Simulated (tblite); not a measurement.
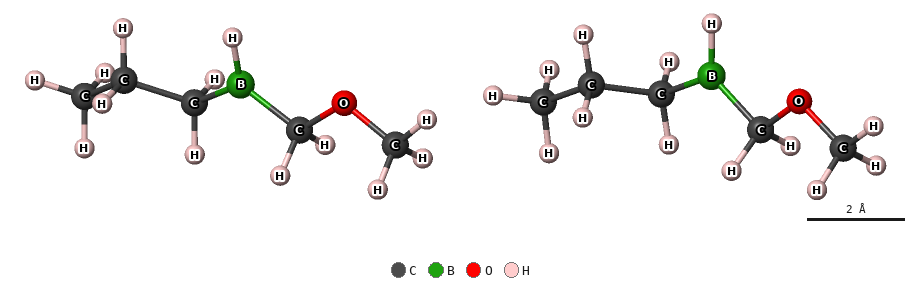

Two geometries of C$_{5}$H$_{13}$BO, drawn at one scale. One is the start of a relaxation, the other its converged end. A ball-and-stick model, seen at a tilt.

Method: GFN2-xTB geometry optimisation, gas phase in tblite 0.8.0. 

Which one is relaxed?

Answer. The left one is the relaxed one. After 126 geometry steps the energy has fallen by 0.198 eV. The largest move after the best rigid fit is that of an H atom, 0.71 Å. Largest moves by element: H 0.71 Å, B 0.44 Å, C 0.37 Å, O 0.11 Å. Near-neighbour distances that change, for instance: C–H 1.118 → 1.092 Å, B–C 1.602 → 1.579 Å, C–O 1.412 → 1.401 Å, C–C 1.542 → 1.533 Å. Among the angles between lasting bonds that change: H–C–H 110.5° → 104.9°, B–C–O 108.2° → 113.8°, C–C–B 110.7° → 116.0°. Among other motions, groups turn about B–C by about 30°.

Run time: the GFN2-xTB geometry optimisation behind this (20 atoms in its input) took 1.2 s of wall time on one thread of Arm Neoverse N1, with a peak memory of 0.18 GiB. The host was shared with other jobs.
